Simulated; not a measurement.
# Bands of 1T-SrCl₂ monolayer along high-symmetry lines

1T-SrCl₂ monolayer, with a = 4.399 Å in the plane. These bands were calculated with the PBE functional (a plane-wave cutoff of 420 eV and 12 × 12 × 1 k-points). Zero is the top of the valence band.

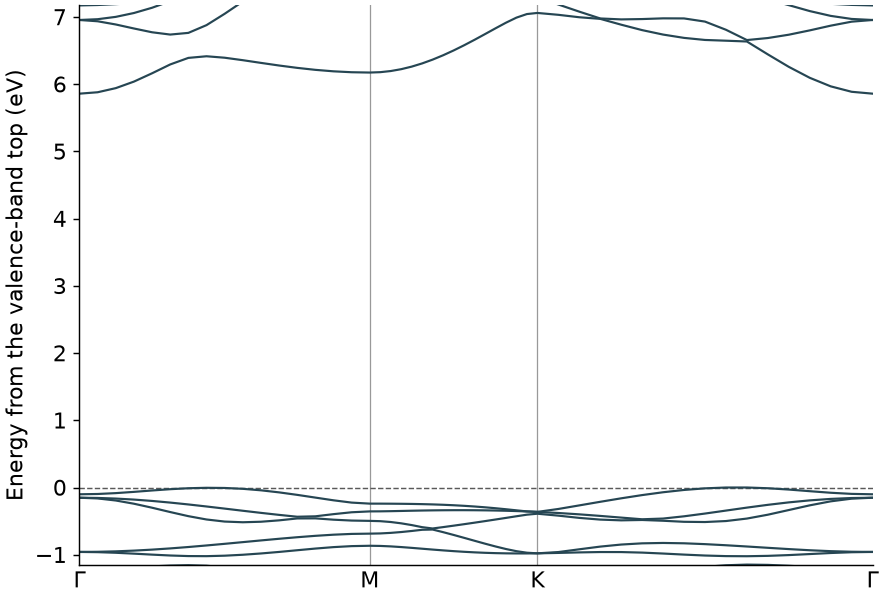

Along this path the valence-band top lies between Γ and K (about 38 % of the way from Γ) and the conduction-band bottom at Γ. The gap between them is 5.86 eV and indirect; the smallest vertical gap is 5.96 eV, at Γ. Another maximum, between Γ and M (about 44 % of the way from Γ), lies only 4 meV lower. Gaps from PBE tend to fall short of measured ones, often by a third or more.

Measured cost: 36 s on 2 threads of Arm Neoverse V2, shared host (SCF, bands and DOS, PBE-D3(BJ), SrCl2, 3 atoms, k-mesh 12×12×1, cutoff 420 eV).
